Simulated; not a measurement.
Geometry relaxation, with input and output: Ga$_{4}$As$_{4}$H (part 1 of 3)

The run: geometry relaxation of Ga$_{4}$As$_{4}$H (slab, 9 atoms in the cell). Method and program: DFT PBE+D3(BJ), scalar-relativistic, plane waves, PAW, PAW set soft_1, spin-polarised.

The input holds or restrains some coordinates. Forces given for the steps count only the free coordinates.

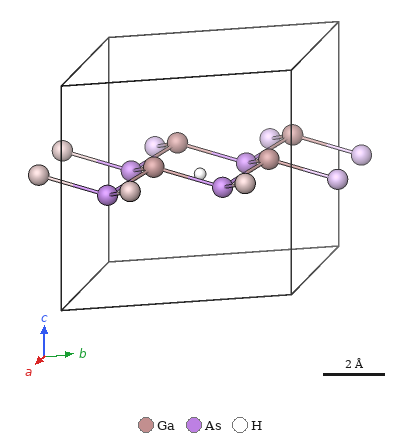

**Figure 1.** The input geometry (ball-and-stick view of the cell of the calculation, with the vacuum cut short, seen slightly off an axis; neighbours outside the cell are drawn fainter). An atom can appear more than once, as a periodic image.

Input file
```yaml
crystal:
  lattice:
    - [8.0483014919, 0.0, 0.0]
    - [-4.0241507459, 6.9700335493, 0.0]
    - [0.0, 0.0, 16.0876032402]
  atoms:
    - { symbol: Ga, position: [0.1666666667, 0.3333333333, 0.2851638726] }
    - { symbol: Ga, position: [0.1666666667, 0.8333333333, 0.2851638726] }
    - { symbol: Ga, position: [0.6666666667, 0.3333333333, 0.2851638726] }
    - { symbol: Ga, position: [0.6666666667, 0.8333333333, 0.2851638726] }
    - { symbol: As, position: [0.3333333333, 0.1666666667, 0.248638653] }
    - { symbol: As, position: [0.3333333333, 0.6666666667, 0.248638653] }
    - { symbol: As, position: [0.8333333333, 0.1666666667, 0.248638653] }
    - { symbol: As, position: [0.8333333333, 0.6666666667, 0.248638653] }
    - { symbol: H, position: [0.5, 0.5, 0.2483369365], spin: 1.0 }
basis:
  ecutwfc: 420
kpoints:
  mp_grid: { grid: [6, 6, 1] }
hamiltonian:
  xc: pbe
  pseudopotentials: { kind: paw, paw: { folder: soft_1 } }
  dispersion: d3bj
scf:
  occupations: { method: gaussian, width: 0.05 }
output:
  forces: true
  eigenvalues: true
  populations: true
magnetization:
  spin_polarized: true
relax:
  adjacent_minimum: "off"
  f_tol: 0.025
  max_steps: 16
  constraints: [{ sites: [0, 1, 2, 3, 4, 5, 6, 7] }, { sites: [8], fix: xy }]
efield:
  axis: 3
  dipole_correction: true
  ramp_width: 0.04
```

Launch command:
```bash
dft run input.yaml --threads 2 --pin off --max-ram 6144MiB --backend cpu --events-out ev --progress --plain --runs-dir out
```

Log
```
Engine: dft, aarch64-unknown-linux-gnu
Pseudopotentials: kind: paw
Pseudopotential: Ga, paw, valence charge 13, recommended cutoff 420 eV (normal), [file]
Pseudopotential: As, paw, valence charge 15, recommended cutoff 420 eV (normal), [file]
Pseudopotential: H, paw, valence charge 1, recommended cutoff 420 eV (normal), [file]
Functional definition: PBE
  parameter kappa = 0.804
  parameter beta = 0.06672455060314922
  exchange = pbe_x(kappa = kappa, mu = beta*pi^2/3)
  correlation = pbe_c(beta = beta)
Crystal: 9 atoms, lattice volume = 902.465 Å³
Basis set: ecut = 420 eV, 17639 PW (Γ), exchange–correlation on 108×108×216 points (8 copies of the dense FFT grid, shifted against one another)
Bands: 69, of which v1, the nominal top of the filled ones, is band 57 counted from 1 (56 counted from 0)
Symmetry: 6 space group operations
k-points: 7 of 36 (time reversal used)
Non-local potential: Ga, projectors of the file, l = 0: 2, l = 1: 2, l = 2: 3, l = 3: 1
Non-local potential: As, projectors of the file, l = 0: 2, l = 1: 2, l = 2: 3, l = 3: 1
Non-local potential: H, projectors of the file, l = 0: 2, l = 1: 1
PAW form: soft (Blöchl's): semilocal exchange-correlation on the pseudo side does not see the compensation charge
PAW one-centre angular grid: Ga, 590 points (default); XC on 64 Gauss nodes
PAW one-centre angular grid: As, 590 points (default); XC on 64 Gauss nodes
PAW one-centre angular grid: H, 110 points (default); XC on 64 Gauss nodes
Starting moments: Σ|m| = 1 μB on 1 of 9 sites
Initial wavefunctions: pseudopotential atomic-orbital guess
Functional: x = pbe(κ = 0.804, μ = 0.2195149727645171), c = pbe(β = 0.06672455060314922)
SCF iter   1: F=—  HF=-34572.077132 eV  |F-HF|=—  |Δ(HF+E_count)|=         —  Δρ=8.86e-3 (↑8.86e-3 ↓8.85e-3)  dr2=4.62e0  dr2_m=2.26e-2  M=0.929 μB ∫|m|=0.949 μB  β_m=0.30  ethr=3.10e-3  p=-0.000 e·Å  D=-4.27e-6 V/Å  ΔV_dip=0.00 eV  dr2_dipole=1.88e-1  V_vac-E_F(+/−)=5.76/5.76 eV  ⟨swp⟩=8.0  Hψ=4070  notcnv=0
efield: sawtooth ramp at fractional position 0.7468 (placed from the atoms, in the widest stretch of the axis that holds none; the zero of the levels goes with the place), width 0.0400; the density the first Hamiltonian is built on has a dipole p = -0.000 e·Å; the dipole correction subtracts the counter field D = -4.27e-6 V/Å, which shifts the + side's vacuum level by +0.00 eV against the − side's; the planar-averaged density in the ramp window peaks in size at 4.6e-6 e/Å³
preconditioner: auto → Resta (q_TF=auto, 1.930 Å⁻¹)  ε∞=1.6  [insulator: Δε(μ)=0.371 eV  Ē_g=13.521 eV  σ=0.050 eV  W_gap=0.64  n_scr=110 (ndim 8)  ℏωp=10.6 eV  f_vac=0.703  D(μ)=1.05/eV (n_scr^D=2)  ε∞_Penn≈1.6  vacuum switching on, ρ_ref=1.3e-2 e/Å³]
spin=Collinear: Resta preconditioning applied to the charge; magnetization (m = ρ↑ − ρ↓) channel mixes plain (no charge-response kernel on spin).
SCF iter   2: F=—  HF=-34571.225729 eV  |F-HF|=—  |Δ(HF+E_count)|=   8.51e-1  Δρ=5.80e-3 (↑5.59e-3 ↓5.80e-3)  dr2=1.14e0  dr2_m=2.23e-2  M=0.889 μB ∫|m|=0.913 μB  β_m=0.30  ethr=3.10e-3  p=0.279 e·Å  D=5.59e-2 V/Å  ΔV_dip=-0.90 eV  dr2_dipole=2.03e-3  V_vac-E_F(+/−)=4.91/5.81 eV  ⟨swp⟩=3.0  Hψ=1417  notcnv=0  defer=76  κ⁻¹=1.0e0(r=1)
SCF iter   3: F=—  HF=-34571.100494 eV  |F-HF|=—  |Δ(HF+E_count)|=   1.25e-1  Δρ=3.98e-3 (↑3.58e-3 ↓3.98e-3)  dr2=3.41e-1  dr2_m=2.96e-2  M=0.729 μB ∫|m|=0.763 μB  β_m=0.30  ethr=1.01e-3  p=0.248 e·Å  D=4.97e-2 V/Å  ΔV_dip=-0.80 eV  dr2_dipole=4.83e-4  V_vac-E_F(+/−)=4.60/5.40 eV  ⟨swp⟩=2.6  Hψ=1163  notcnv=0  defer=76  κ⁻¹=8.0e-2(r=2)
SCF iter   4: F=—  HF=-34571.111762 eV  |F-HF|=—  |Δ(HF+E_count)|=   1.13e-2  Δρ=2.23e-3 (↑2.21e-3 ↓2.23e-3)  dr2=2.42e-2  dr2_m=3.31e-2  M=0.611 μB ∫|m|=0.653 μB  β_m=0.30  ethr=3.02e-4  p=0.218 e·Å  D=4.37e-2 V/Å  ΔV_dip=-0.70 eV  dr2_dipole=4.36e-4  V_vac-E_F(+/−)=4.15/4.86 eV  ⟨swp⟩=3.0  Hψ=1302  notcnv=0  defer=76  κ⁻¹=2.6e-3(r=3)
SCF iter   5: F=—  HF=-34571.151014 eV  |F-HF|=—  |Δ(HF+E_count)|=   3.93e-2  Δρ=1.68e-3 (↑1.63e-3 ↓1.68e-3)  dr2=2.40e-3  dr2_m=2.21e-2  M=0.611 μB ∫|m|=0.649 μB  β_m=0.30  ethr=2.14e-5  p=0.246 e·Å  D=4.93e-2 V/Å  ΔV_dip=-0.79 eV  dr2_dipole=7.83e-5  V_vac-E_F(+/−)=3.99/4.78 eV  ⟨swp⟩=3.1  Hψ=1831  notcnv=0  defer=77  κ⁻¹=3.0e-4(r=4)
SCF iter   6: F=—  HF=-34571.172940 eV  |F-HF|=—  |Δ(HF+E_count)|=   2.19e-2  Δρ=1.38e-3 (↑1.29e-3 ↓1.38e-3)  dr2=1.06e-3  dr2_m=1.45e-2  M=0.611 μB ∫|m|=0.646 μB  β_m=0.30  ethr=2.13e-6  p=0.243 e·Å  D=4.86e-2 V/Å  ΔV_dip=-0.78 eV  dr2_dipole=9.34e-8  V_vac-E_F(+/−)=3.96/4.74 eV  ⟨swp⟩=2.5  Hψ=1202  notcnv=0  defer=77  κ⁻¹=5.3e-5(r=5)
SCF iter   7: F=—  HF=-34571.186895 eV  |F-HF|=—  |Δ(HF+E_count)|=   1.40e-2  Δρ=1.08e-3 (↑1.08e-3 ↓1.08e-3)  dr2=3.84e-4  dr2_m=9.60e-3  M=0.611 μB ∫|m|=0.644 μB  β_m=0.30  ethr=9.39e-7  p=0.247 e·Å  D=4.96e-2 V/Å  ΔV_dip=-0.80 eV  dr2_dipole=3.83e-5  V_vac-E_F(+/−)=3.92/4.72 eV  ⟨swp⟩=3.6  Hψ=1855  notcnv=0  defer=77  κ⁻¹=1.5e-5(r=6)
SCF iter   8: F=—  HF=-34571.195403 eV  |F-HF|=—  |Δ(HF+E_count)|=   8.51e-3  Δρ=8.90e-4 (↑8.63e-4 ↓8.90e-4)  dr2=1.18e-4  dr2_m=6.33e-3  M=0.609 μB ∫|m|=0.640 μB  β_m=0.30  ethr=3.40e-7  p=0.243 e·Å  D=4.88e-2 V/Å  ΔV_dip=-0.78 eV  dr2_dipole=1.90e-6  V_vac-E_F(+/−)=3.91/4.69 eV  ⟨swp⟩=2.9  Hψ=1203  notcnv=0  defer=77  κ⁻¹=1.4e-5(r=7)
SCF iter   9: F=—  HF=-34571.201141 eV  |F-HF|=—  |Δ(HF+E_count)|=   5.74e-3  Δρ=8.05e-4 (↑8.05e-4 ↓7.82e-4)  dr2=1.31e-5  dr2_m=5.21e-3  M=0.581 μB ∫|m|=0.613 μB  β_m=1.20  ethr=1.05e-7  p=0.244 e·Å  D=4.90e-2 V/Å  ΔV_dip=-0.79 eV  dr2_dipole=7.66e-9  V_vac-E_F(+/−)=3.89/4.68 eV  ⟨swp⟩=3.1  Hψ=1366  notcnv=0  defer=74
Mixer restart at iter 9: flushing history
spin-set hold released at iteration 9 (site moments contracting): the magnetisation degrees of freedom join the quasi-Newton model from the next iteration; the mixer history was flushed
SCF iter  10: F=—  HF=-34571.224217 eV  |F-HF|=—  |Δ(HF+E_count)|=   2.31e-2  Δρ=1.35e-3 (↑1.35e-3 ↓1.29e-3)  dr2=6.13e-4  dr2_m=1.43e-2  M=0.238 μB ∫|m|=0.303 μB  β_m=0.41  ethr=1.16e-8  p=0.244 e·Å  D=4.90e-2 V/Å  ΔV_dip=-0.79 eV  dr2_dipole=6.54e-7  V_vac-E_F(+/−)=3.91/4.70 eV  ⟨swp⟩=19.1  Hψ=5401  notcnv=0  recentre
density mixer auto → msr1: gapped (density of states about μ 0.24 of a free-electron gas's, 110 screened modes)
SCF iter  11: F=—  HF=-34571.199352 eV  |F-HF|=—  |Δ(HF+E_count)|=   2.49e-2  Δρ=8.03e-4 (↑8.03e-4 ↓7.94e-4)  dr2=2.80e-5  dr2_m=5.27e-3  M=0.600 μB ∫|m|=0.633 μB  β_m=0.71  ethr=1.16e-8  p=0.245 e·Å  D=4.90e-2 V/Å  ΔV_dip=-0.79 eV  dr2_dipole=6.22e-7  V_vac-E_F(+/−)=3.89/4.68 eV  ⟨swp⟩=5.1  Hψ=2372  notcnv=0  defer=3
SCF iter  12: F=—  HF=-34571.197053 eV  |F-HF|=—  |Δ(HF+E_count)|=   2.30e-3  Δρ=8.54e-4 (↑8.54e-4 ↓8.49e-4)  dr2=1.06e-4  dr2_m=5.98e-3  M=0.610 μB ∫|m|=0.647 μB  β_m=0.61  ethr=1.16e-8  p=0.244 e·Å  D=4.89e-2 V/Å  ΔV_dip=-0.79 eV  dr2_dipole=3.25e-7  V_vac-E_F(+/−)=3.90/4.69 eV  ⟨swp⟩=11.9  Hψ=4433  notcnv=0
SCF iter  13: F=—  HF=-34571.182060 eV  |F-HF|=—  |Δ(HF+E_count)|=   1.50e-2  Δρ=1.27e-3 (↑1.27e-3 ↓1.18e-3)  dr2=2.71e-4  dr2_m=1.24e-2  M=0.611 μB ∫|m|=0.660 μB  β_m=0.12  ethr=1.16e-8  p=0.245 e·Å  D=4.92e-2 V/Å  ΔV_dip=-0.79 eV  dr2_dipole=1.43e-5  V_vac-E_F(+/−)=3.94/4.73 eV  ⟨swp⟩=4.8  Hψ=2236  notcnv=0  defer=1
SCF iter  14: F=—  HF=-34571.191143 eV  |F-HF|=—  |Δ(HF+E_count)|=   9.08e-3  Δρ=1.05e-3 (↑1.05e-3 ↓9.99e-4)  dr2=2.03e-4  dr2_m=8.69e-3  M=0.611 μB ∫|m|=0.655 μB  β_m=0.89  ethr=1.16e-8  p=0.241 e·Å  D=4.84e-2 V/Å  ΔV_dip=-0.78 eV  dr2_dipole=4.88e-6  V_vac-E_F(+/−)=3.92/4.70 eV  ⟨swp⟩=4.1  Hψ=2040  notcnv=0  defer=1
SCF iter  15: F=—  HF=-34571.200261 eV  |F-HF|=—  |Δ(HF+E_count)|=   9.12e-3  Δρ=9.09e-4 (↑9.09e-4 ↓7.13e-4)  dr2=1.32e-3  dr2_m=5.37e-3  M=0.604 μB ∫|m|=0.644 μB  β_m=0.39  ethr=1.16e-8  p=0.250 e·Å  D=5.01e-2 V/Å  ΔV_dip=-0.81 eV  dr2_dipole=1.13e-4  V_vac-E_F(+/−)=3.87/4.68 eV  ⟨swp⟩=4.7  Hψ=2049  notcnv=0  defer=1
SCF iter  16: F=—  HF=-34571.216635 eV  |F-HF|=—  |Δ(HF+E_count)|=   1.64e-2  Δρ=1.37e-3 (↑1.37e-3 ↓1.18e-3)  dr2=5.43e-4  dr2_m=1.33e-2  M=0.318 μB ∫|m|=0.375 μB  β_m=0.66  ethr=1.16e-8  p=0.244 e·Å  D=4.89e-2 V/Å  ΔV_dip=-0.79 eV  dr2_dipole=4.15e-7  V_vac-E_F(+/−)=3.88/4.67 eV  ⟨swp⟩=5.1  Hψ=2214  notcnv=0  defer=4
SCF iter  17: F=—  HF=-34571.249021 eV  |F-HF|=—  |Δ(HF+E_count)|=   3.24e-2  Δρ=8.52e-4 (↑8.52e-4 ↓6.76e-4)  dr2=5.23e-4  dr2_m=4.79e-3  M=0.222 μB ∫|m|=0.258 μB  β_m=0.62  ethr=1.16e-8  p=0.245 e·Å  D=4.91e-2 V/Å  ΔV_dip=-0.79 eV  dr2_dipole=4.98e-7  V_vac-E_F(+/−)=3.98/4.77 eV  ⟨swp⟩=5.4  Hψ=2464  notcnv=0  defer=15
SCF iter  18: F=—  HF=-34571.257435 eV  |F-HF|=—  |Δ(HF+E_count)|=   8.41e-3  Δρ=5.42e-4 (↑5.42e-4 ↓4.30e-4)  dr2=2.18e-4  dr2_m=1.94e-3  M=0.170 μB ∫|m|=0.195 μB  β_m=0.81  ethr=1.16e-8  p=0.245 e·Å  D=4.92e-2 V/Å  ΔV_dip=-0.79 eV  dr2_dipole=3.64e-7  V_vac-E_F(+/−)=4.02/4.82 eV  ⟨swp⟩=4.7  Hψ=2166  notcnv=0  defer=26
SCF iter  19: F=—  HF=-34571.262517 eV  |F-HF|=—  |Δ(HF+E_count)|=   5.08e-3  Δρ=5.04e-4 (↑5.04e-4 ↓4.63e-4)  dr2=5.58e-5  dr2_m=1.93e-3  M=0.078 μB ∫|m|=0.102 μB  β_m=0.32  ethr=1.16e-8  p=0.246 e·Å  D=4.92e-2 V/Å  ΔV_dip=-0.79 eV  dr2_dipole=8.68e-7  V_vac-E_F(+/−)=4.05/4.84 eV  ⟨swp⟩=4.3  Hψ=2072  notcnv=0  defer=42
SCF iter  20: F=—  HF=-34571.266343 eV  |F-HF|=—  |Δ(HF+E_count)|=   3.83e-3  Δρ=2.74e-4 (↑2.74e-4 ↓2.30e-4)  dr2=6.24e-5  dr2_m=5.22e-4  M=0.056 μB ∫|m|=0.068 μB  β_m=0.50  ethr=1.16e-8  p=0.245 e·Å  D=4.92e-2 V/Å  ΔV_dip=-0.79 eV  dr2_dipole=5.04e-8  V_vac-E_F(+/−)=4.08/4.87 eV  ⟨swp⟩=4.6  Hψ=2095  notcnv=0  defer=48
SCF iter  21: F=—  HF=-34571.267464 eV  |F-HF|=—  |Δ(HF+E_count)|=   1.12e-3  Δρ=4.27e-5 (↑4.27e-5 ↓3.83e-5)  dr2=5.77e-5  dr2_m=5.56e-6  M=-0.039 μB ∫|m|=0.041 μB  β_m=0.69  ethr=1.16e-8  p=0.246 e·Å  D=4.93e-2 V/Å  ΔV_dip=-0.79 eV  dr2_dipole=1.93e-8  V_vac-E_F(+/−)=4.11/4.90 eV  ⟨swp⟩=5.4  Hψ=2186  notcnv=0  defer=48
SCF iter  22: F=—  HF=-34571.267263 eV  |F-HF|=—  |Δ(HF+E_count)|=   2.00e-4  Δρ=1.05e-4 (↑1.05e-4 ↓9.27e-5)  dr2=1.77e-5  dr2_m=7.67e-5  M=-0.053 μB ∫|m|=0.057 μB  β_m=0.84  ethr=1.16e-8  p=0.245 e·Å  D=4.92e-2 V/Å  ΔV_dip=-0.79 eV  dr2_dipole=4.04e-8  V_vac-E_F(+/−)=4.10/4.89 eV  ⟨swp⟩=3.1  Hψ=1646  notcnv=0  defer=55
SCF iter  23: F=—  HF=-34571.267490 eV  |F-HF|=—  |Δ(HF+E_count)|=   2.27e-4  Δρ=1.12e-5 (↑1.12e-5 ↓6.44e-6)  dr2=6.69e-6  dr2_m=1.74e-7  M=-0.028 μB ∫|m|=0.029 μB  β_m=0.69  ethr=1.16e-8  p=0.246 e·Å  D=4.92e-2 V/Å  ΔV_dip=-0.79 eV  dr2_dipole=4.30e-8  V_vac-E_F(+/−)=4.11/4.91 eV  ⟨swp⟩=14.6  Hψ=4366  notcnv=0
iter 24 did not close the SCF: its close was put off for a magnetic moment that had not settled (scf_convergence_deferred on its scf_iter line)
SCF iter  24: F=-34571.267490 eV  HF=-34571.267490 eV  |F-HF|=8.71e-8  |Δ(HF+E_count)|=   4.05e-7  Δρ=2.44e-6 (↑2.43e-6 ↓2.44e-6)  dr2=4.62e-8  dr2_m=4.16e-8  M=-0.020 μB ∫|m|=0.021 μB  β_m=0.78  ethr=5.92e-9  p=0.245 e·Å  D=4.92e-2 V/Å  ΔV_dip=-0.79 eV  dr2_dipole=1.29e-9  V_vac-E_F(+/−)=4.11/4.91 eV  ⟨swp⟩=4.7  Hψ=3654  notcnv=0
SCF iter  25: F=-34571.267490 eV  HF=-34571.267490 eV  |F-HF|=1.98e-8  |Δ(HF+E_count)|=   1.32e-7  Δρ=1.26e-6 (↑1.26e-6 ↓7.94e-7)  dr2=4.28e-8  dr2_m=5.78e-9  M=-0.019 μB ∫|m|=0.019 μB  ethr=4.09e-11  p=0.245 e·Å  D=4.92e-2 V/Å  ΔV_dip=-0.79 eV  dr2_dipole=2.53e-9  V_vac-E_F(+/−)=4.11/4.91 eV  ⟨swp⟩=3.2  Hψ=3140  notcnv=0
SCF 1 converged in 25 iterations: F = -34571.267490 eV  dr2 = 4.28e-8
  greatest PAW one-centre occupation: 0.999 electrons in one spin orbital (limit 2), on the As atom at site 7 (counted from 0), in its partial waves of l = 2
relax step   1: F+E_penalty+E_count = -34571.26748986 eV  Δ(F+E_penalty+E_count) = +0.000e0 eV  max|allowed force component| = 2.493e-1 eV/Å  Δτ_max = 0.0000 Å  (25 SCF iters, dr2 threshold 1.56e-5 eV, accepted)
Initial density: handed on by an earlier stage of this run
Starting moments: Σ|m| = 1 μB on 1 of 9 sites; this step starts from the density that it was given
Initial wavefunctions: those handed on with the density
iter 1 solved again at ethr=1.35e-5 eV; its pass at ethr=3.10e-3 eV (dr2=1.52e-2 eV) is discarded
```

Time and hardware: the PBE+D3(BJ) relaxation behind this (9 atoms in its input) took 5.8 min (wall time) on 2 threads of Arm Neoverse V2, with a peak memory of 1.6 GiB. The host was shared, and the program was a development build.
